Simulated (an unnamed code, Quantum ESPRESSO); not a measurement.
# honeycomb CdO, layer by layer, part 6 of 8

Wanted: polarisability and band edges of honeycomb CdO, layer by layer.

Quantum ESPRESSO 7.5; plane-wave DFT, PBE, GBRV ultrasoft pseudopotentials; geometry by the unnamed code with PAW datasets.

So far. Step 13 (Potential by pp.x, 2 layers): The slope in the vacuum is 0.100 eV/Å for an applied 0.10 V/Å, as it should be. Step 14 (Band structure, 2 layers: no field): Along this path the valence top lies at Γ and the conduction bottom at Γ.

## Step 16: Relaxation with the unnamed code, 3 layers

Level of this step: plane-wave DFT, PBE-D3(BJ), unnamed-code PAW (unnamed code).

System of this step: honeycomb CdO, 3 layers, AA' stacking. The cell holds 6 atoms: 3 O and 3 Cd. Its edges and angles: a = 3.680 Å, b = 3.680 Å, c = 23.600 Å, α = 90.0°, β = 90.0°, γ = 120.0°. It derives from CdO. Vacuum lies along c.

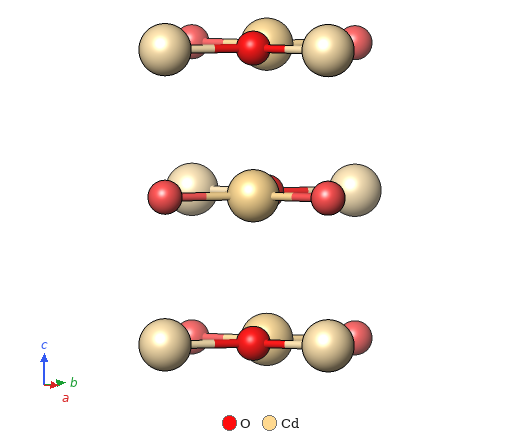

The cell of this step (oxygen red, cadmium orange). Some periodic images of atoms are drawn too.

Input file input.yaml:

```yaml
crystal:
  lattice:
    - [3.68, 0.0, 0.0]
    - [-1.84, 3.1869734859, 0.0]
    - [0.0, 0.0, 23.6]
  atoms:
    - { symbol: O, position: [0.6666666667, 0.3333333333, 0.3601694915] }
    - { symbol: Cd, position: [0.3333333333, 0.6666666667, 0.3601694915] }
    - { symbol: O, position: [0.3333333333, 0.6666666667, 0.5] }
    - { symbol: Cd, position: [0.6666666667, 0.3333333333, 0.5] }
    - { symbol: O, position: [0.6666666667, 0.3333333333, 0.6398305085] }
    - { symbol: Cd, position: [0.3333333333, 0.6666666667, 0.6398305085] }
kpoints:
  mp_grid: { grid: [12, 12, 1] }
hamiltonian:
  xc: pbe
  dispersion: d3bj
scf:
  occupations: { method: fermi_dirac, width: 0.05 }
  convergence: { dr2_threshold: 1.0e-08 }
efield:
  axis: 3
  dipole_correction: true
  ramp_position: 0.97
  ramp_width: 0.04
relax:
  f_tol: 0.01
  cell: { fix: [c, alpha, beta] }
output:
  write_potential: true
  write_density: true
  volumetric_format: npy
```

Command:

```bash
> dft run input.yaml --threads 4 --pin off --max-ram 8192MiB --backend cpu --events-out ev --progress --plain --runs-dir out
```

Numbers of over 12 decimals in the logs are rounded to 6 here.

What it wrote:

```text
[...]
Crystal: 6 atoms, lattice volume = 276.782 Å³
Basis set: ecut = 420 eV, 5431 PW (Γ), exchange–correlation on 50×50×320 points (8 copies of the dense FFT grid, shifted against one another)
Bands: 47, of which v1, the nominal top of the filled ones, is band 39 counted from 1 (38 counted from 0)
Symmetry: 6 space group operations
k-points: 19 of 144 (time reversal used)
[...]
SCF iter   1: F=—  HF=-26464.041318 eV  |F-HF|=—  |Δ(HF+E_count)|=         —  Δρ=1.88e-3  dr2=5.02e-3  ethr=1.77e-3  p=0.000 e·Å  D=2.16e-5 V/Å  ΔV_dip=-0.00 eV  dr2_dipole=8.02e-10  V_vac-E_F(+/−)=4.69/4.69 eV  ⟨swp⟩=7.5  Hψ=3783  notcnv=0  defer=4
[...]
SCF iter   9: F=-26464.043853 eV  HF=-26464.043853 eV  |F-HF|=8.66e-10  |Δ(HF+E_count)|=   2.38e-8  Δρ=4.87e-7  dr2=6.48e-10  ethr=1.28e-11  p=-0.000 e·Å  D=-1.34e-6 V/Å  ΔV_dip=0.00 eV  dr2_dipole=1.13e-12  V_vac-E_F(+/−)=4.85/4.85 eV  ⟨swp⟩=7.5  Hψ=4664  notcnv=0
SCF 1 converged in 9 iterations: F = -26464.043853 eV  dr2 = 6.48e-10
[...]
relax step   1: F+E_penalty+E_count = -26464.04385250 eV  Δ(F+E_penalty+E_count) = +0.000e0 eV  max|allowed force component| = 2.967e-1 eV/Å  Δτ_max = 0.0000 Å  P = -0.635 GPa  Ω = 276.782 Å³  fix = [c, alpha, beta]  reactions: c -1.609 GPa  (9 SCF iters, accepted)
Crystal: 6 atoms, lattice volume = 276.357 Å³
[...]
SCF iter  10: F=-26464.214589 eV  HF=-26464.214589 eV  |F-HF|=1.97e-9  |Δ(HF+E_count)|=   3.09e-8  Δρ=6.54e-7  dr2=1.45e-9  ethr=1.28e-11  p=0.000 e·Å  D=1.36e-6 V/Å  ΔV_dip=-0.00 eV  dr2_dipole=1.09e-12  V_vac-E_F(+/−)=4.92/4.92 eV  ⟨swp⟩=7.8  Hψ=4901  notcnv=0
SCF 2 converged in 10 iterations: F = -26464.214589 eV  dr2 = 1.45e-9
relax step   2: F+E_penalty+E_count = -26464.21458943 eV  Δ(F+E_penalty+E_count) = -1.707e-1 eV  max|allowed force component| = 2.882e-1 eV/Å  Δτ_max = 0.1999 Å  P = -0.369 GPa  Ω = 276.357 Å³  energy of the carried Pulay correction = +3.992e-4 eV  fix = [c, alpha, beta]  reactions: c -1.730 GPa  (10 SCF iters, accepted)
Crystal: 6 atoms, lattice volume = 277.214 Å³
[...]
SCF iter  10: F=-26464.405455 eV  HF=-26464.405455 eV  |F-HF|=1.78e-9  |Δ(HF+E_count)|=   1.54e-8  Δρ=6.83e-7  dr2=1.39e-9  ethr=1.28e-11  p=-0.000 e·Å  D=-5.67e-7 V/Å  ΔV_dip=0.00 eV  dr2_dipole=2.25e-13  V_vac-E_F(+/−)=4.95/4.95 eV  ⟨swp⟩=8.0  Hψ=4981  notcnv=0
SCF 3 converged in 10 iterations: F = -26464.405455 eV  dr2 = 1.39e-9
[...]
relax step   3: F+E_penalty+E_count = -26464.40545473 eV  Δ(F+E_penalty+E_count) = -1.909e-1 eV  max|allowed force component| = 2.728e-1 eV/Å  Δτ_max = 0.1977 Å  P = -0.167 GPa  Ω = 277.214 Å³  energy of the carried Pulay correction = -4.053e-4 eV  fix = [c, alpha, beta]  reactions: c -1.718 GPa  (10 SCF iters, accepted)
[... from here on, the SCF cycles and remarks between the steps are left out ...]
relax step   4: F+E_penalty+E_count = -26464.59811699 eV  Δ(F+E_penalty+E_count) = -1.927e-1 eV  max|allowed force component| = 2.241e-1 eV/Å  Δτ_max = 0.1958 Å  P = +0.159 GPa  Ω = 278.973 Å³  energy of the carried Pulay correction = -2.049e-3 eV  fix = [c, alpha, beta]  reactions: c -1.354 GPa  (10 SCF iters, accepted)
relax step   5: F+E_penalty+E_count = -26464.74303220 eV  Δ(F+E_penalty+E_count) = -1.449e-1 eV  max|allowed force component| = 1.421e-1 eV/Å  Δτ_max = 0.1924 Å  P = -0.201 GPa  Ω = 287.727 Å³  energy of the carried Pulay correction = -1.008e-2 eV  fix = [c, alpha, beta]  reactions: c -0.634 GPa  (10 SCF iters, accepted)
relax step   6: F+E_penalty+E_count = -26464.68328104 eV  Δ(F+E_penalty+E_count) = +5.975e-2 eV  max|allowed force component| = 3.611e-1 eV/Å  Δτ_max = 0.1971 Å  P = +1.379 GPa  Ω = 287.993 Å³  energy of the carried Pulay correction = -1.032e-2 eV  fix = [c, alpha, beta]  (10 SCF iters, rejected (line search))
relax step   7: F+E_penalty+E_count = -26464.74220966 eV  Δ(F+E_penalty+E_count) = +8.225e-4 eV  max|allowed force component| = 2.531e-1 eV/Å  Δτ_max = 0.0985 Å  P = -0.112 GPa  Ω = 289.388 Å³  energy of the carried Pulay correction = -1.157e-2 eV  fix = [c, alpha, beta]  reactions: c -0.249 GPa  (9 SCF iters, accepted)
relax step   8: F+E_penalty+E_count = -26464.75722417 eV  Δ(F+E_penalty+E_count) = -1.501e-2 eV  max|allowed force component| = 2.391e-2 eV/Å  Δτ_max = 0.0421 Å  P = -0.098 GPa  Ω = 290.220 Å³  energy of the carried Pulay correction = -1.232e-2 eV  fix = [c, alpha, beta]  reactions: c -0.150 GPa  (9 SCF iters, accepted)
relax step   9: F+E_penalty+E_count = -26464.75763811 eV  Δ(F+E_penalty+E_count) = -4.139e-4 eV  max|allowed force component| = 8.502e-4 eV/Å  Δτ_max = 0.0075 Å  P = -0.020 GPa  Ω = 290.078 Å³  energy of the carried Pulay correction = -1.219e-2 eV  fix = [c, alpha, beta]  reactions: c -0.061 GPa  (7 SCF iters, accepted)
relax step  10: F+E_penalty+E_count = -26464.77323983 eV  Δ(F+E_penalty+E_count) = -1.560e-2 eV  max|allowed force component| = 1.349e-3 eV/Å  Δτ_max = 0.0000 Å  P = +0.057 GPa  Ω = 290.078 Å³  fix = [c, alpha, beta]  reactions: c -0.009 GPa  stress off target by 9.05e-2 GPa on what of the cell is left free  SCF on the basis re-selected at this cell (its energy is not comparable with the rows above)  (6 SCF iters)
relax step  11: F+E_penalty+E_count = -26464.77290880 eV  Δ(F+E_penalty+E_count) = +3.310e-4 eV  max|allowed force component| = 8.798e-4 eV/Å  Δτ_max = 0.0032 Å  P = +0.002 GPa  Ω = 290.675 Å³  energy of the carried Pulay correction = -5.178e-4 eV  fix = [c, alpha, beta]  reactions: c -0.005 GPa  (7 SCF iters, accepted)
[...]
SCF iter   1: F=—  HF=-26464.772723 eV  |F-HF|=—  |Δ(HF+E_count)|=         —  Δρ=2.78e-5  dr2=9.38e-8  ethr=2.61e-7  p=-0.000 e·Å  D=-8.11e-8 V/Å  ΔV_dip=0.00 eV  dr2_dipole=3.07e-12  V_vac-E_F(+/−)=4.93/4.93 eV  ⟨swp⟩=3.9  Hψ=6197  notcnv=0
[...]
eigensolver tolerance schedule: the retry pair's looser diagonalisation over-reported the residual by 2168.20 of it (diagonalisation noise at 0.22 of the residual, at the tolerance the schedule requests for it); recorded, not acted on — ethr = c·dr2/N_el stays at c = 1.0e-1
[...]
SCF iter   2: F=—  HF=-26464.773146 eV  |F-HF|=—  |Δ(HF+E_count)|=   4.23e-4  Δρ=1.41e-5  dr2=5.69e-8  ethr=1.20e-10  p=-0.000 e·Å  D=-4.41e-7 V/Å  ΔV_dip=0.00 eV  dr2_dipole=3.94e-12  V_vac-E_F(+/−)=4.93/4.93 eV  ⟨swp⟩=3.0  Hψ=2133  notcnv=0
[...]
SCF iter   6: F=-26464.773294 eV  HF=-26464.773294 eV  |F-HF|=3.31e-9  |Δ(HF+E_count)|=   2.91e-6  Δρ=1.06e-6  dr2=3.55e-9  ethr=1.00e-12  p=-0.000 e·Å  D=-1.93e-7 V/Å  ΔV_dip=0.00 eV  dr2_dipole=8.29e-13  V_vac-E_F(+/−)=4.93/4.93 eV  ⟨swp⟩=8.5  Hψ=5347  notcnv=0
SCF 12 converged in 6 iterations: F = -26464.773294 eV  dr2 = 3.55e-9
relax step  12: F+E_penalty+E_count = -26464.77329390 eV  Δ(F+E_penalty+E_count) = -3.851e-4 eV  max|allowed force component| = 8.875e-4 eV/Å  Δτ_max = 0.0000 Å  P = +0.003 GPa  Ω = 290.675 Å³  fix = [c, alpha, beta]  reactions: c -0.005 GPa  stress off target by 6.47e-3 GPa on what of the cell is left free  SCF on the basis re-selected at this cell (its energy is not comparable with the rows above)  (6 SCF iters)
[...]
SCF converged after 6 iterations
[...]
Free energy (F): -26464.773294 eV
[...]
Internal energy: -26464.773086 eV  (E = F + TS)
E sigma→0 (E₀):  -26464.773190 eV
Entropy (-TS):   -0.000208 eV (-0.035 meV/atom)
Fermi energy:    -0.218755 eV
Dipole field:    D = 0.000001 V/Å  (p = 0.000001 e·Å, saw-weighted, corrected)
Work function:   Φ+ = 4.9341 eV   Φ− = 4.9341 eV
[...]
--- Forces (eV/Å), atoms counted from 1 ---
  atom   1  O     -0.00000000    -0.00000000     0.00088750
  atom   2  Cd     0.00000000     0.00000000    -0.00003074
  atom   3  O     -0.00000000    -0.00000000    -0.00000095
  atom   4  Cd    -0.00000000    -0.00000000     0.00000085
  atom   5  O     -0.00000000    -0.00000000    -0.00088688
  atom   6  Cd     0.00000000     0.00000000     0.00003001
  max |Σ_I F_I| component: 1.95e-7 eV/Å
--- Stress (GPa, compression-positive) ---
        0.006467       0.000000       0.000000
        0.000000       0.006467       0.000000
        0.000000       0.000000      -0.004739
  P = ⅓ Tr σ = 0.0027 GPa (0.027 kbar)
--- Band table (eV; the first three rows and the last of 19) ---
  k-point 0: bands = [... 35 lower, -0.6281, -0.6281, -0.4729, -0.4729, -0.0352, 1.3122, 3.0562, 4.4987, ... 4 higher]
  k-point 1: bands = [... 35 lower, -0.8012, -0.7208, -0.7156, -0.5480, 0.4578, 1.4899, 3.1671, 4.6091, ... 4 higher]
  k-point 2: bands = [... 35 lower, -1.0024, -0.9534, -0.8684, -0.7550, 1.1803, 1.9351, 3.4556, 4.8885, ... 4 higher]
  k-point 18: bands = [... 35 lower, -2.4897, -1.4779, -1.2192, -0.6468, 5.1083, 5.1619, 6.0107, 6.2036, ... 4 higher]
--- Relaxed structure (10 steps of the walk, 9 accepted, 2 SCFs on fresh bases) ---
[...]
cell:  # Å, volume = 290.6748 Å³
    - [3.771224, 0, 0]
    - [-1.885612, 3.265976, 0]
    - [0, 0, 23.6]
  atoms:
    - { symbol: O, position: [0.666667, 0.333333, 0.395109] }
    - { symbol: Cd, position: [0.333333, 0.666667, 0.395934] }
    - { symbol: O, position: [0.333333, 0.666667, 0.500000] }
    - { symbol: Cd, position: [0.666667, 0.333333, 0.500000] }
    - { symbol: O, position: [0.666667, 0.333333, 0.604891] }
    - { symbol: Cd, position: [0.333333, 0.666667, 0.604066] }
```

Run time: 54 s. Hardware: 4 threads of Arm Neoverse V2, shared host; peak memory 0.71 GiB; 3.5 min of CPU time.

Step by step:

```
step  energy less that of the first step (eV)  largest force component (eV/Å)  pressure (GPa)  volume (Å³)
   1                                   0.0000                          0.2967           -0.63       276.78
   2                                  -0.1707                          0.2882           -0.37       276.36
   3                                  -0.3616                          0.2728           -0.17       277.21
   4                                  -0.5543                          0.2241            0.16       278.97
   5                                  -0.6992                          0.1421           -0.20       287.73
   6                                  -0.6394                          0.3611            1.38       287.99
   7                                  -0.6984                          0.2531           -0.11       289.39
   8                                  -0.7134                          0.0239           -0.10       290.22
   9                                  -0.7138                          0.0008           -0.02       290.08
 10*                                  -0.7294                          0.0013            0.06       290.08
  11                                  -0.7291                          0.0009            0.00       290.67
 12*                                  -0.7294                          0.0009            0.00       290.67
```

Relaxation steps marked * repeat the geometry before them on a plane-wave basis chosen anew for their cell, so energy and pressure can jump there. Relaxation step 6 was tried and not accepted.

Forces are held to the 6 operations that the run works with; a distortion that breaks them can't arise in this run.

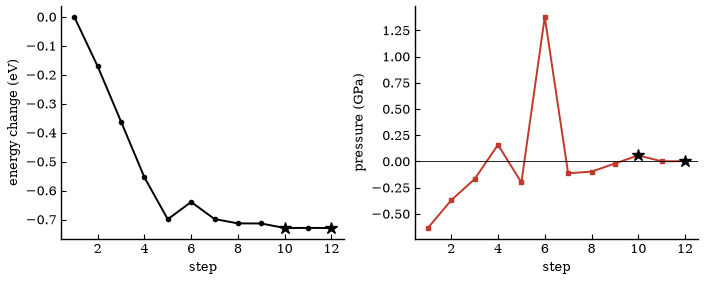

Energy and pressure along the relaxation. Stars mark steps on a basis chosen anew.

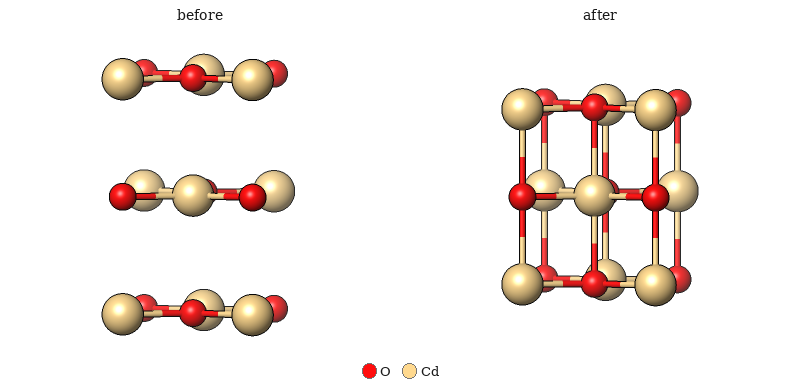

The structure before and after the relaxation, drawn at the same scale.

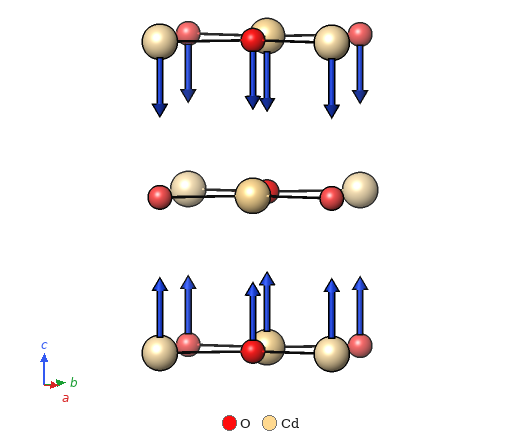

Displacements in the relaxation, exaggerated, measured against the changing cell; the longest in the cell stands for 0.84 Å. Some periodic images of atoms are drawn too.

```
cell as run  before  after  change
      a (Å)   3.680  3.771  +2.5 %
      b (Å)   3.680  3.771  +2.5 %
```

The atoms that moved most (Å, along periodic axes as changes of fractional coordinates times the final cell, across vacuum about the mean position):

```
atom     dx     dy      dz  length
 Cd2  0.000  0.000   0.844   0.844
 Cd6  0.000  0.000  -0.844   0.844
  O5  0.000  0.000  -0.825   0.825
  O1  0.000  0.000   0.825   0.825
```

Final coordinates:

```cif
data_structure
_symmetry_space_group_name_H-M 'P 1'
_symmetry_Int_Tables_number 1
_cell_length_a 3.7712
_cell_length_b 3.7712
_cell_length_c 23.6000
_cell_angle_alpha 90.000
_cell_angle_beta 90.000
_cell_angle_gamma 120.000
_cell_volume 290.67
loop_
_atom_site_label
_atom_site_type_symbol
_atom_site_fract_x
_atom_site_fract_y
_atom_site_fract_z
_atom_site_occupancy
O1 O 0.66667 0.33333 0.39511 1
Cd2 Cd 0.33333 0.66667 0.39593 1
O3 O 0.33333 0.66667 0.50000 1
Cd4 Cd 0.66667 0.33333 0.50000 1
O5 O 0.66667 0.33333 0.60489 1
Cd6 Cd 0.33333 0.66667 0.60407 1
```

This step gave:

```
free energy                                                      : -26464.7733 eV
energy at zero smearing                                          : -26464.7732 eV
Fermi energy                                                     : -0.2188 eV
gap by band count                                                : 0.4378 eV
dipole along the normal                                          : 1.32e-6 e·Å
vacuum level at the upper face over a Fermi level inside the gap : 4.934 eV
vacuum level at the lower face over a Fermi level inside the gap : 4.934 eV
```

## Step 17: Self-consistent run, 3 layers: no field

Level of this step: plane-wave DFT, PBE, GBRV ultrasoft pseudopotentials (Quantum ESPRESSO 7.5).

Input file n3.f0.in:

```
&control
  prefix = 'n3.f0'
  outdir = './out'
  pseudo_dir = './pseudo'
  calculation = 'scf'
  tprnfor = .true.
  tefield = .true.
  dipfield = .true.
/
&system
  ibrav = 0
  nat = 6
  ntyp = 2
  ecutwfc = 40
  ecutrho = 200
  occupations = 'smearing'
  smearing = 'fd'
  degauss = 0.004
  edir = 3
  emaxpos = 0.97
  eopreg = 0.04
  eamp = 0.0
  nbnd = 31
/
&electrons
  conv_thr = 1e-09
  mixing_beta = 0.4
  electron_maxstep = 120
  mixing_mode = 'plain'
/
ATOMIC_SPECIES
  O   15.9990  o_pbe_v1.2.uspp.F.UPF
  Cd  112.4140  cd_pbe_v1.uspp.F.UPF
CELL_PARAMETERS angstrom
  3.77122407913237 -0.00000000000000 0.00000000000000
  -1.88561203956618 3.26597585589221 -0.00000000000000
  0.00000000000000 -0.00000000000000 23.60000000000000
ATOMIC_POSITIONS crystal
  O   0.666666666667 0.333333333333 0.395108660317
  Cd  0.333333333333 0.666666666667 0.395934479772
  O   0.333333333333 0.666666666667 0.499999999376
  Cd  0.666666666667 0.333333333333 0.500000001270
  O   0.666666666667 0.333333333333 0.604891322827
  Cd  0.333333333333 0.666666666667 0.604065536438
K_POINTS automatic
  12 12 1 0 0 0
```

Command:

```bash
> OMP_NUM_THREADS=1 mpirun -n 4 pw.x -nk 4 -in n3.f0.in > n3.f0.out
```

What it wrote:

```text
[banner, memory and clock lines left out]
Program PWSCF v.7.5 starts
[...]
number of electrons       =        54.00
     number of Kohn-Sham states=           31
     kinetic-energy cutoff     =      40.0000  Ry
     charge density cutoff     =     200.0000  Ry
[...]
number of k points=    74  Fermi-Dirac smearing, width (Ry)=  0.0040
[...]
Dense  grid:    93459 G-vectors     FFT dimensions: (  36,  36, 216)
[...]
negative rho (up, down):  7.296E-02 0.000E+00
[...]
Starting wfcs are   39 randomized atomic wfcs
[...]
negative rho (up, down):  7.116E-02 0.000E+00
[...]
estimated scf accuracy    <       0.85009576 Ry
[...]
negative rho (up, down):  7.150E-02 0.000E+00
[...]
estimated scf accuracy    <       0.23593101 Ry
[...]
negative rho (up, down):  7.183E-02 0.000E+00
[...]
estimated scf accuracy    <       0.01767546 Ry
[...]
negative rho (up, down):  7.206E-02 0.000E+00
[...]
estimated scf accuracy    <       0.00510231 Ry
[...]
negative rho (up, down):  7.212E-02 0.000E+00
[...]
estimated scf accuracy    <       0.00091804 Ry
[...]
negative rho (up, down):  7.219E-02 0.000E+00
[...]
estimated scf accuracy    <       0.00006230 Ry
[...]
negative rho (up, down):  7.227E-02 0.000E+00
[...]
estimated scf accuracy    <       0.00001328 Ry
[...]
negative rho (up, down):  7.229E-02 0.000E+00
[...]
estimated scf accuracy    <       0.00000256 Ry
[...]
negative rho (up, down):  7.229E-02 0.000E+00
[...]
estimated scf accuracy    <       0.00000009 Ry
[...]
negative rho (up, down):  7.230E-02 0.000E+00
[...]
estimated scf accuracy    <       0.00000007 Ry
[...]
negative rho (up, down):  7.230E-02 0.000E+00
[...]
estimated scf accuracy    <       0.00000002 Ry
[...]
negative rho (up, down):  7.230E-02 0.000E+00
[...]
Total length         42.8136 bohr
[...]
estimated scf accuracy    <          2.8E-09 Ry
[...]
negative rho (up, down):  7.230E-02 0.000E+00
[...]
Computed dipole along edir(3) :
        Dipole               -0.0000 Ry au,         -0.0000 Debye
        Dipole field         -0.0000 Ry au,
        Potential amp.        0.0000 Ry
        Total length         42.8136 bohr
[...]
the Fermi energy is    -0.8759 ev
!    total energy              =    -441.02658128 Ry
     estimated scf accuracy    <          1.5E-10 Ry
     smearing contrib. (-TS)   =      -0.00002867 Ry
     internal energy E=F+TS    =    -441.02655261 Ry
[...]
one-electron contribution =   -3129.36016546 Ry
     hartree contribution      =    1596.56344092 Ry
     xc contribution           =    -140.11927090 Ry
     ewald contribution        =    1231.88944283 Ry
     electric field correction =       0.00000000 Ry
     convergence has been achieved in  13 iterations
     negative rho (up, down):  7.230E-02 0.000E+00
[...]
Total force =     0.007883     Total SCF correction =     0.000028
[...]
```

This step gave:

```
free energy                          : -6000.4723 eV
energy at zero smearing              : -6000.4721 eV
Fermi energy                         : -0.8759 eV
dipole along the normal              : 0 e·Å
valence top, on the run's zero       : -1.121 eV
conduction bottom, on the run's zero : -0.7126 eV
gap by band count                    : 0.4083 eV
```

## Step 18: Electrostatic potential, 3 layers

Input file n3.f0.pot.in:

```
&inputpp
  prefix = 'n3.f0'
  outdir = './out'
  filplot = 'n3.f0.pot.dat'
  plot_num = 11
/
```

Command:

```bash
> OMP_NUM_THREADS=1 mpirun -n 4 pp.x -in n3.f0.pot.in > n3.f0.pot.out
```

This step gave:

| Quantity | Value |
| --- | --- |
| slope of the potential above | 3.12e-5 eV/Å |
| upper vacuum line continued to the top atoms, over the valence top | 5.172 eV |
| slope of the potential below | -2.67e-5 eV/Å |
| lower vacuum line continued to the bottom atoms, over the valence top | 5.172 eV |
| vacuum level at the upper face over the valence top of the mesh | 5.172 eV |
| vacuum level at the lower face over the valence top of the mesh | 5.172 eV |

[end of part 6 of 8]

[Logs are printed without paths, hosts, clocks, repeated set-up lines and the standing remarks that a program may print on its own settings, such as how far it seeks lower states.]

[Hosts, paths, dates, database ids (printed as entryN), source tags and the programs' standing remarks are cut or masked in the printed files.]

[Maps of the electrostatic potential energy from the unnamed code leave out the sawtooth potential of an applied field or a dipole correction, so their vacuum need not be flat; planar profiles and work functions include it.]
